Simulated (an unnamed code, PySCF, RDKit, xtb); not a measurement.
**CH4BeSn: from the formula to a structure**

Task: start from the formula CH4BeSn, draw up candidate structures, narrow them down in stages, and characterise the one that lies lowest at 298.15 K.

Plan: many cheap relaxations first (GFN2-xTB), then density-functional screening, relaxation at PBE-D3(BJ)/def2-SVP, vibrations and a final energy. The numbers are computed, not measured.

6 further runs of the same task are left out: 6 set aside as unsound or not needed.

**1. Possible bonding patterns**

All bonding patterns within simple valence rules are listed by program: one Lewis structure each, at most two rings and one unusual centre or charged pair. O–O, O–halogen and N–halogen bonds and N–N–N chains are not drawn. That gives 17 candidates.

c013 [CH3][Be][SnH]; c014 [BeH][SnH2][CH] (triplet); c046 [BeH][SnH]=[CH2]; c094 [BeH2-][Sn+]=[CH2]; c135 [BeH][CH2][SnH] (triplet); c207 [BeH][Sn][CH3] (triplet); c264 [BeH-]1[CH2][SnH+]1; c384 [BeH][CH]=[SnH2]; c409 [BeH][C][SnH3]; c622 [CH3][Be][SnH] (triplet); c724 [BeH][SnH2][CH]; c743 [CH][Be][SnH3] (triplet); c771 [BeH][CH2][SnH]; c807 [BeH][C][SnH3] (triplet); c856 [CH][Be][SnH3]; c934 [BeH][Sn][CH3]; c996 [Be]1[CH2][SnH2]1.

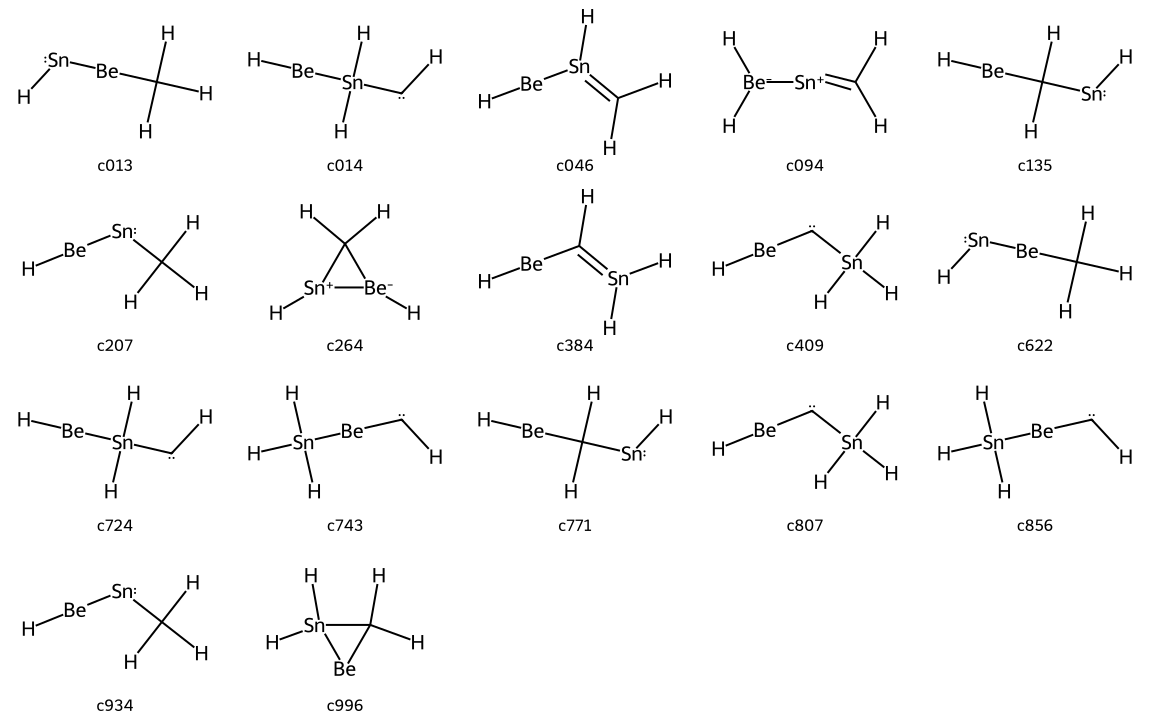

Structural formulas of the candidates.

Candidates are built by distance geometry, with a force field where one applies, in up to four conformers (letters a to d). 6 starts with atoms placed at random are added, to find patterns that the rules miss.

**2. Search with GFN2-xTB**

All 23 starts are relaxed the same way. One of them, c996a (enumerated, embedded by distance geometry and UFF), in full:

start.xyz reads:

```xyz
7
c996a
C     -1.448816    -2.813219     0.732760
Be    -2.686048    -2.707876    -0.225787
Sn    -0.721173    -2.623839    -1.291079
H     -1.582218    -1.743817     1.188580
H     -0.652527    -3.297806     1.362555
H     -0.710203    -4.256408    -2.031435
H      0.921549    -2.019284    -1.295060
```

Started as:

```bash
xtb start.xyz --gfn 2 --opt
```

Log (excerpt; [...] marks lines left out):

```text
* xtb version 6.7.1
[...]
          :  # basis functions                  22          :
[...]
          :  # electrons                        14          :
[...]
          :  Hamiltonian                  GFN2-xTB          :
[...]
          :  net charge                          0          :
          :  unpaired electrons                  0          :
[...]
   *** convergence criteria satisfied after 39 iterations ***
[...]
   *** GEOMETRY OPTIMIZATION CONVERGED AFTER 25 ITERATIONS ***
[...]
   *** convergence criteria satisfied after 3 iterations ***
[...]
         ::                     SUMMARY                     ::
         :::::::::::::::::::::::::::::::::::::::::::::::::::::
         :: total energy              -6.845350784767 Eh    ::
         :: gradient norm              0.000235825102 Eh/a0 ::
         :: HOMO-LUMO gap              1.713178166708 eV    ::
         ::.................................................::
         :: SCC energy                -6.909440797951 Eh    ::
         :: -> isotropic ES           -0.024711408080 Eh    ::
         :: -> anisotropic ES          0.004697056556 Eh    ::
         :: -> anisotropic XC         -0.007923306521 Eh    ::
         :: -> dispersion             -0.003197121470 Eh    ::
         :: repulsion energy           0.064090013183 Eh    ::
         :: add. restraining           0.000000000000 Eh    ::
         :: total charge               0.000000000000 e     ::
         :::::::::::::::::::::::::::::::::::::::::::::::::::::
[...]
         7        2.0000           -0.3368418              -9.1659 (HOMO)
         8                         -0.2738836              -7.4528 (LUMO)
[...]
     #   Z          covCN         q      C6AA      α(0)
     1   6 C        3.327    -0.324    34.122     9.280
     2   4 Be       1.754     0.489    14.079     8.719
     3  50 Sn       3.387    -0.036   347.828    34.501
     4   1 H        0.925     0.024     2.680     2.560
     5   1 H        0.925     0.024     2.675     2.558
     6   1 H        0.921    -0.089     5.201     3.567
     7   1 H        0.921    -0.087     5.115     3.537
[...]
     #   Z sym  total        # sym  WBO       # sym  WBO       # sym  WBO
 ---------------------------------------------------------------------------
     1   6 C    3.926 --     2 Be   1.402     5 H    0.957     4 H    0.957
                             3 Sn   0.596
     2   4 Be   2.107 --     1 C    1.402     3 Sn   0.365     7 H    0.122
                             6 H    0.119
     3  50 Sn   2.607 --     6 H    0.836     7 H    0.833     1 C    0.596
                             2 Be   0.365
     4   1 H    0.999 --     1 C    0.957
     5   1 H    0.999 --     1 C    0.957
     6   1 H    0.992 --     3 Sn   0.836     2 Be   0.119
     7   1 H    0.993 --     3 Sn   0.833     2 Be   0.122
 ---------------------------------------------------------------------------
[...]
molecular dipole:
                 x           y           z       tot (Debye)
 q only:       -1.620       0.622       0.103
   full:       -2.147       0.856      -0.360       5.946
molecular quadrupole (traceless):
[...]
          | TOTAL ENERGY               -6.845350784767 Eh   |
          | GRADIENT NORM               0.000235825102 Eh/α |
          | HOMO-LUMO GAP               1.713178166708 eV   |
           -------------------------------------------------
[...]
```

**3. What the search left**

23 of the 23 relaxations converged; 4 ended on a minimum already found. 19 distinct structures remain:

| label | start | SMILES after | spin | energy (kcal/mol) | note |
| --- | --- | --- | --- | --- | --- |
| c856a | drawn and random | [BeH][CH2][SnH] | singlet | 0.0 | bonds changed |
| c046a | drawn | [BeH][CH2][SnH] | singlet | 1.6 | bonds changed |
| c669 | random | [BeH2]1[CH2][Sn]1 ‡ | singlet | 2.0 |  |
| c771a | drawn | [BeH][CH2][SnH] | singlet | 2.7 |  |
| c734 | random and drawn | [CH3][Be][SnH] | singlet | 26.0 |  |
| c394 | random | [BeH][CH][Sn].[H][H] ‡ | singlet | 48.4 | fell apart |
| c384a | drawn | [BeH][CH]=[SnH2] | singlet | 50.6 |  |
| c135a | drawn | [BeH]1[CH2][SnH]1 ‡ | triplet | 51.5 | bonds changed |
| c622a | drawn | [CH3][Be][SnH] | triplet | 51.6 |  |
| c996a | drawn | [Be]1[CH2][SnH2]1 | singlet | 56.9 |  |
| c309 | random | [BeH2]1[CH][SnH]1 ‡ | singlet | 57.3 |  |
| c724a | drawn | [BeH2][SnH][CH] ‡ | singlet | 64.1 | bonds changed |
| c014a | drawn | [BeH][CH][SnH2] ‡ | triplet | 72.8 | bonds changed |
| c094a | drawn | [Be]1[CH2][Sn]1.[H][H] ‡ | singlet | 81.6 | fell apart |
| c743a | drawn | [BeH]1[CH][SnH2]1 ‡ | triplet | 83.0 | bonds changed |
| c934a | drawn | [Be][Sn][CH3].[H] ‡ | singlet | 110.5 | fell apart |
| c207a | drawn | [Be][Sn][CH3].[H] | triplet | 116.3 | fell apart |
| c807a | drawn | [Be][CH][SnH3] | triplet | 126.8 | bonds changed |
| c409a | drawn | [Be]1[C][SnH2]1.[H][H] ‡ | singlet | 137.8 | fell apart |

‡ marks the bonded skeleton alone, with all bonds drawn single: no Lewis structure was assigned that passes a check against the bond lengths.

GFN2-xTB has no spin polarisation, so it can't rank spin states and is rough for open shells.

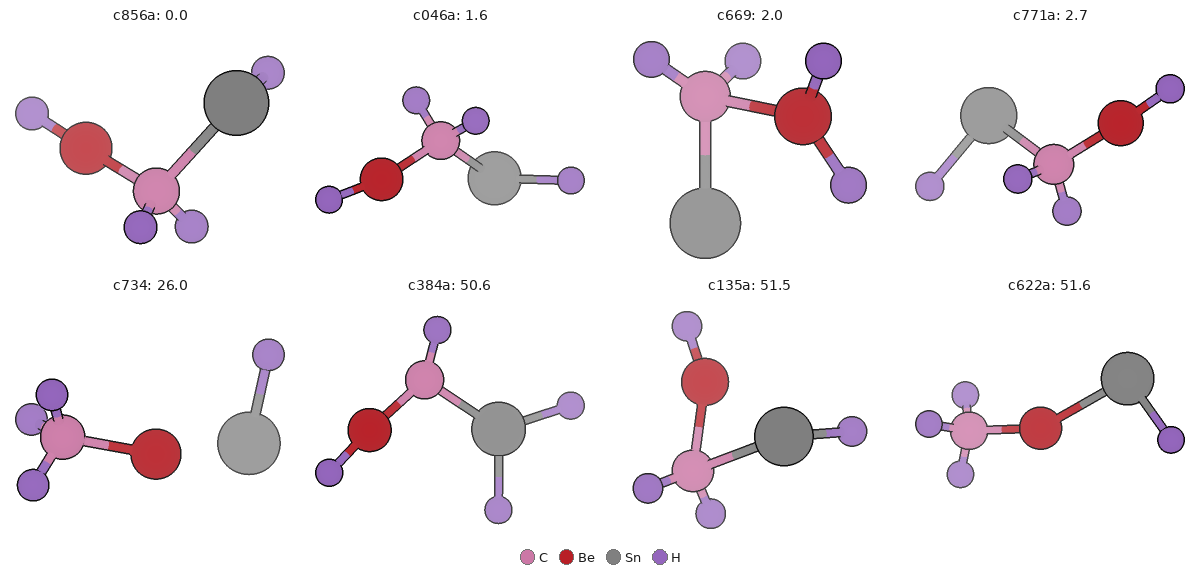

The 8 lowest minima that did not fall apart, with their GFN2-xTB energies in kcal/mol.

**4. Second filter: single points**

A choice of the minima (the low ones first, few conformers of a pattern, up to a cap) and the lowest that fell apart get a single point at r2SCAN-D4/def2-SVP on the tight-binding geometry, and one at HF/STO-3G for comparison. The lowest singlets are also tried as triplets at the same geometry (label ending in t). Within 30 kcal/mol but not screened, among others: c771a. The first, c856a:

input.yaml reads:

```yaml
basis:
  gaussian: {orbitals: def2-SVP}
crystal:
  periodic: [false, false, false]
  atoms:
    - {symbol: C, position_ang: [-1.323854, -3.037216, -0.801967]}
    - {symbol: Be, position_ang: [-2.037307, -2.510221, 0.656806]}
    - {symbol: Sn, position_ang: [0.789406, -3.666876, -0.429106]}
    - {symbol: H, position_ang: [-1.242911, -2.201896, -1.505173]}
    - {symbol: H, position_ang: [-1.800746, -3.852113, -1.356326]}
    - {symbol: H, position_ang: [-2.552760, -2.191809, 1.784835]}
    - {symbol: H, position_ang: [1.329899, -1.978788, 0.066971]}
hamiltonian: {xc: r2scan, dispersion: d4}
scf: {lower_state_search: off}
```

Started as:

```bash
dft run input.yaml --threads 1 --pin off --max-ram 2610MiB --events-out events.jsonl --progress --plain --runs-dir runs
```

Log (excerpt; [...] marks lines left out):

```text
Warning: RAYON_NUM_THREADS=1 ignored (pool sized by the plan → 1); use --threads N
Functional definition: r2SCAN
  name "r2SCAN"
[...]
815 factors; their error is unknown
[...]
mean field -7333.46066156 eV, -269.4997085143 hartree, gradient 2.4e-6 eV, S^2 0.000000; 0 other end points of the search recorded, 0 dependent functions left out
reference -7333.46067546 eV, -269.4997090250 hartree; 18, 18 occupied and 51, 51 virtual orbitals, 815 factors
Total energy: -7333.49257441 eV, -269.5008812899 hartree
Checks for a lower state left out: stability, starts, cluster_reference, orbital_swaps, neighbouring_geometries, increment
```

Wall time 3.9 s (1 thread of AMD EPYC (Zen 3), shared host).

Relative energies in kcal/mol, each column from its lowest structure that stays in one piece:

| label | SMILES | spin | GFN2-xTB | HF/STO-3G | r2SCAN-D4/def2-SVP |
| --- | --- | --- | --- | --- | --- |
| c856a | [BeH][CH2][SnH] | singlet | 0.0 | 13.5 | 0.0 |
| c734 | [CH3][Be][SnH] | singlet | 26.0 | 11.7 | 2.2 |
| c046a | [BeH][CH2][SnH] | singlet | 1.6 | 17.0 | 2.4 |
| c622a | [CH3][Be][SnH] | triplet | 51.6 | 0.0 | 5.5 |
| c669 | [BeH2]1[CH2][Sn]1 ‡ | singlet | 2.0 | 28.3 | 14.7 |
| c394 | [BeH][CH][Sn].[H][H] ‡ | singlet | 48.4 | 71.7 | 30.7 |
| c135a | [BeH]1[CH2][SnH]1 ‡ | triplet | 51.5 | 35.9 | 30.8 |
| c856at | [BeH][CH2][SnH] | triplet | – | – | 31.8 |

‡ marks the bonded skeleton alone, with all bonds drawn single: no Lewis structure was assigned that passes a check against the bond lengths.

Measured from c856a, GFN2-xTB misplaces c734 by 24 kcal/mol against r2SCAN-D4/def2-SVP, so minima dropped on its energies alone could hide the lowest isomer.

**5. Relaxing the best candidates**

5 candidates are relaxed at PBE-D3(BJ)/def2-SVP (chosen among the lowest in one piece, with other spins of them). The first, c856a:

Edit input.yaml of step 4 so:

```diff
@@ -1,3 +1,4 @@
 basis:
-  gaussian: {orbitals: def2-SVP}
+  gaussian:
+    orbitals: def2-SVP
 crystal:
@@ -12,3 +13,10 @@
     - {symbol: H, position_ang: [1.329899, -1.978788, 0.066971]}
-hamiltonian: {xc: r2scan, dispersion: d4}
-scf: {lower_state_search: off}
+magnetization:
+  spin_polarized: false
+hamiltonian:
+  xc: {name: PBE}
+  dispersion: d3bj
+scf:
+  lower_state_search: off
+relax:
+  f_tol: 0.003
```

Started as:

```bash
dft run input.yaml --threads 1 --pin off --max-ram 2610MiB --events-out events.jsonl --progress --plain --runs-dir runs
```

Log:

```text
Warning: RAYON_NUM_THREADS=1 ignored (pool sized by the plan → 1); use --threads N
The last accepted step is kept in runs//last_step.txt (removed where the run ends without a failure and the disk answers)
Functional definition: PBE
  name "PBE"
  parameter kappa = 0.804
  parameter beta = 0.06672455060314922
  exchange = pbe_x(kappa = kappa, mu = beta*pi^2/3)
  correlation = pbe_c(beta = beta)
these checks for a lower state are left out or cut short: stability, starts, cluster_reference, orbital_swaps, neighbouring_geometries, increment
815 factors; their error is unknown
mean field evaluation 1: about -7318.6843 eV, gradient 6.3e1 eV
mean field evaluation 2: about -7258.2806 eV, gradient 1.1e2 eV
mean field evaluation 4: about -7329.3758 eV, gradient 1.0e1 eV
mean field evaluation 8: about -7329.7578 eV, gradient 6.2e-2 eV
mean field evaluation 16: about -7329.7342 eV, gradient 3.3e-5 eV
mean field -7329.73421280 eV, -269.3627640482 hartree, gradient 2.6e-6 eV, S^2 0.000000; 0 other end points of the search recorded, 0 dependent functions left out
the calculation of the forces begins
reference -7329.73425735 eV, -269.3627656852 hartree; 18, 18 occupied and 51, 51 virtual orbitals, 815 factors
relax step   1: F+E_penalty+E_count = -7329.87233311 eV  Δ(F+E_penalty+E_count) = +0.000e0 eV  max|allowed force component| = 1.608e0 eV/Å  Δτ_max = 0.0000 Å  (18 SCF iters, accepted)
these checks for a lower state are left out or cut short: stability, starts, cluster_reference, orbital_swaps, neighbouring_geometries, increment
815 factors; their error is unknown
mean field -7329.80402578 eV, -269.3653296276 hartree, gradient 1.4e-6 eV, S^2 0.000000; 0 other end points of the search recorded, 0 dependent functions left out
the calculation of the forces begins
reference -7329.80407023 eV, -269.3653312614 hartree; 18, 18 occupied and 51, 51 virtual orbitals, 815 factors
relax step   2: F+E_penalty+E_count = -7329.94316542 eV  Δ(F+E_penalty+E_count) = -7.083e-2 eV  max|allowed force component| = 4.735e-1 eV/Å  Δτ_max = 0.1405 Å  (19 SCF iters, accepted)
these checks for a lower state are left out or cut short: stability, starts, cluster_reference, orbital_swaps, neighbouring_geometries, increment
815 factors; their error is unknown
mean field evaluation 32: about -7329.8152 eV, gradient 2.9e-5 eV
mean field -7329.81518399 eV, -269.3657396844 hartree, gradient 6.4e-7 eV, S^2 0.000000; 0 other end points of the search recorded, 0 dependent functions left out
the calculation of the forces begins
reference -7329.81522843 eV, -269.3657413174 hartree; 18, 18 occupied and 51, 51 virtual orbitals, 815 factors
relax step   3: F+E_penalty+E_count = -7329.95381959 eV  Δ(F+E_penalty+E_count) = -1.065e-2 eV  max|allowed force component| = 2.215e-1 eV/Å  Δτ_max = 0.0705 Å  (19 SCF iters, accepted)
[... 5 lines left out ...]
relax step   4: F+E_penalty+E_count = -7329.96116299 eV  Δ(F+E_penalty+E_count) = -7.343e-3 eV  max|allowed force component| = 4.653e-2 eV/Å  Δτ_max = 0.0360 Å  (20 SCF iters, accepted)
[... 5 lines left out ...]
relax step   5: F+E_penalty+E_count = -7329.96215693 eV  Δ(F+E_penalty+E_count) = -9.939e-4 eV  max|allowed force component| = 2.996e-2 eV/Å  Δτ_max = 0.0362 Å  (20 SCF iters, accepted)
[... 5 lines left out ...]
relax step   6: F+E_penalty+E_count = -7329.96234052 eV  Δ(F+E_penalty+E_count) = -1.836e-4 eV  max|allowed force component| = 7.001e-3 eV/Å  Δτ_max = 0.0103 Å  (21 SCF iters, accepted)
these checks for a lower state are left out or cut short: stability, starts, cluster_reference, orbital_swaps, neighbouring_geometries, increment
815 factors; their error is unknown
mean field -7329.82390290 eV, -269.3660600986 hartree, gradient 2.1e-6 eV, S^2 0.000000; 0 other end points of the search recorded, 0 dependent functions left out
the calculation of the forces begins
reference -7329.82394742 eV, -269.3660617347 hartree; 18, 18 occupied and 51, 51 virtual orbitals, 815 factors
relax step   7: F+E_penalty+E_count = -7329.96234996 eV  Δ(F+E_penalty+E_count) = -9.443e-6 eV  max|allowed force component| = 1.835e-3 eV/Å  Δτ_max = 0.0030 Å  (12 SCF iters, accepted)
Total energy: -7329.96239448 eV, -269.3711495703 hartree
Atom 0 at    -1.287446    -3.063799    -0.789283 Å, force     0.001835     0.000692    -0.001075 eV/Å
Atom 1 at    -2.027708    -2.555583     0.612406 Å, force    -0.001482    -0.000240     0.000913 eV/Å
Atom 2 at     0.817277    -3.671302    -0.460565 Å, force    -0.000764     0.001660     0.001071 eV/Å
Atom 3 at    -1.226322    -2.143414    -1.421541 Å, force    -0.000573     0.000144     0.000320 eV/Å
Atom 4 at    -1.817302    -3.869461    -1.338989 Å, force    -0.000031    -0.000711    -0.000186 eV/Å
Atom 5 at    -2.571908    -2.143010     1.769919 Å, force     0.000601    -0.000028    -0.000238 eV/Å
Atom 6 at     1.275136    -1.992351     0.044093 Å, force     0.000415    -0.001516    -0.000806 eV/Å
Dipole moment:     0.020182    -0.130601    -0.240585 e Å
Checks for a lower state left out: stability, starts, cluster_reference, orbital_swaps, neighbouring_geometries, increment
```

Run time: 21 s. Hardware: 1 thread of AMD EPYC (Zen 3), shared host.

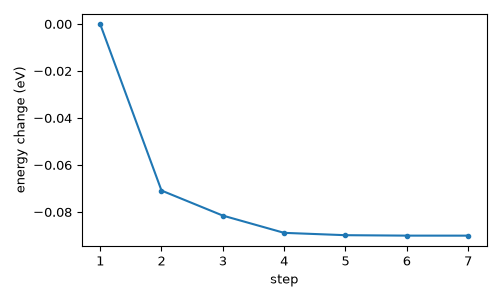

Energy along the run, all evaluated steps.

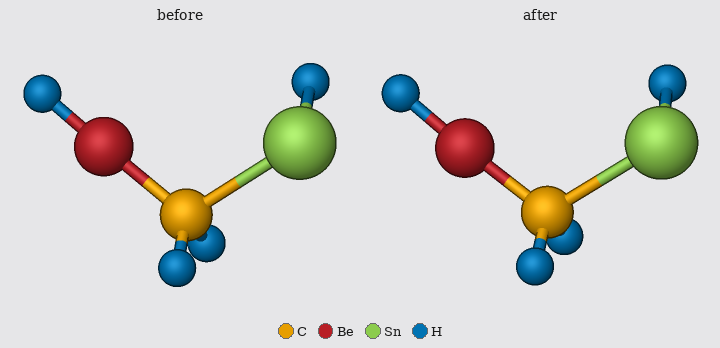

Before and after, at one scale.

After the run. Bond lengths: C1–Be2 1.665 Å, C1–Sn3 2.215 Å, C1–H4 1.118 Å, C1–H5 1.110 Å, Be2–H6 1.344 Å, Sn3–H7 1.812 Å. Angles: Be2–C1–Sn3 112.4°, C1–Be2–H6 177.5°, Be2–C1–H4 104.4°, Be2–C1–H5 115.2°, Sn3–C1–H4 104.9°, Sn3–C1–H5 109.1°, C1–Sn3–H7 91.6°, H4–C1–H5 110.1°.

**6. After refinement**

| label | spin | r2SCAN-D4/def2-SVP (kcal/mol) | PBE-D3(BJ)/def2-SVP, relaxed (kcal/mol) | time | note |
| --- | --- | --- | --- | --- | --- |
| c734 | singlet | 2.2 | 0.0 | 25 s |  |
| c669 | singlet | 14.7 | 1.9 | 49 s | rearranged to [H]1[BeH]2[CH2][Sn]12 ‡ |
| c046a | singlet | 2.4 | 2.1 | 46 s | same minimum as c856a |
| c856a | singlet | 0.0 | 2.1 | 21 s |  |
| c622a | triplet | 5.5 | 7.1 | 2.5 min |  |

‡ marks the bonded skeleton alone, with all bonds drawn single: no Lewis structure was assigned that passes a check against the bond lengths.

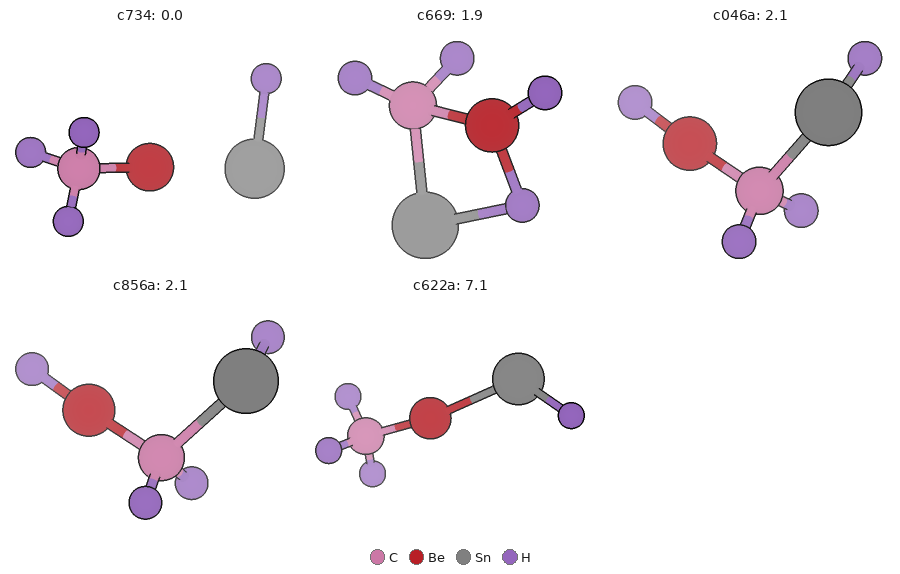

The relaxed structures, with energies at PBE-D3(BJ)/def2-SVP in kcal/mol.

**7. Harmonic analysis of the finalists**

The lowest few in one piece go on as finalists. Harmonic vibrations at PBE-D3(BJ)/def2-SVP test each finalist and give the zero-point energy and the thermal terms. The first, c734:

input.yaml reads:

```yaml
basis:
  gaussian:
    orbitals: def2-SVP
crystal:
  periodic: [false, false, false]
  atoms:
    - {symbol: C, position_ang: [1.163458, -0.714434, -0.488356]}
    - {symbol: Be, position_ang: [-0.260770, 0.164685, -0.275591]}
    - {symbol: Sn, position_ang: [-2.391025, 1.476987, -0.031484]}
    - {symbol: H, position_ang: [0.966394, -1.803095, -0.621031]}
    - {symbol: H, position_ang: [1.737067, -0.386743, -1.384906]}
    - {symbol: H, position_ang: [1.850842, -0.624238, 0.383060]}
    - {symbol: H, position_ang: [-2.212666, 1.172120, 1.740976]}
hamiltonian:
  xc: pbe
  dispersion: d3bj
scf:
  lower_state_search: "off"
phonons: {}
```

Started as:

```bash
dft run input.yaml --threads 1 --pin off --max-ram 2610MiB --events-out events.jsonl --progress --plain --runs-dir runs
```

Log (excerpt; [...] marks lines left out):

```text
Warning: RAYON_NUM_THREADS=1 ignored (pool sized by the plan → 1); use --threads N
Functional definition: PBE
  name "PBE"
[...]
815 factors; their error is unknown
[...]
mean field -7329.93813315 eV, -269.3702579826 hartree, gradient 5.3e-6 eV, S^2 0.000000; 0 other end points of the search recorded, 0 dependent functions left out
[...]
reference -7329.93817260 eV, -269.3702594325 hartree; 18, 18 occupied and 51, 51 virtual orbitals, 815 factors
[...]
815 factors; their error is unknown
mean field -7329.93803877 eV, -269.3702545144 hartree, gradient 1.5e-6 eV, S^2 0.000000; 0 other end points of the search recorded, 0 dependent functions left out
[...]
reference -7329.93807823 eV, -269.3702559645 hartree; 18, 18 occupied and 51, 51 virtual orbitals, 815 factors
[...]
815 factors; their error is unknown
[...]
Total energy: -7330.05143184 eV, -269.3744216328 hartree
Atom 0 at     1.163458    -0.714434    -0.488356 Å, force     0.000504    -0.000934     0.001337 eV/Å
Atom 1 at    -0.260770     0.164685    -0.275591 Å, force     0.000354    -0.000462    -0.000034 eV/Å
Atom 2 at    -2.391025     1.476987    -0.031484 Å, force     0.000013     0.000274     0.000288 eV/Å
Atom 3 at     0.966394    -1.803095    -0.621031 Å, force    -0.000340     0.000939    -0.000844 eV/Å
Atom 4 at     1.737067    -0.386743    -1.384906 Å, force    -0.000280    -0.000534    -0.000511 eV/Å
Atom 5 at     1.850842    -0.624238     0.383060 Å, force    -0.000257     0.000944     0.000116 eV/Å
Atom 6 at    -2.212666     1.172120     1.740976 Å, force     0.000006    -0.000226    -0.000353 eV/Å
Dipole moment:     0.100871    -0.051027    -0.123125 e Å
Vibrations: 9.05 142.04 146.12 251.80 395.91 558.79 615.47 924.55 1175.95 1358.06 1358.98 1620.47 2940.78 3026.80 3032.91 cm⁻¹, zero-point energy 1.088438 eV
Checks for a lower state left out: stability, starts, cluster_reference, orbital_swaps, neighbouring_geometries, increment
```

Run time: 95 s. Hardware: 1 thread of AMD EPYC (Zen 3), shared host.

[end of part 1 of 2]
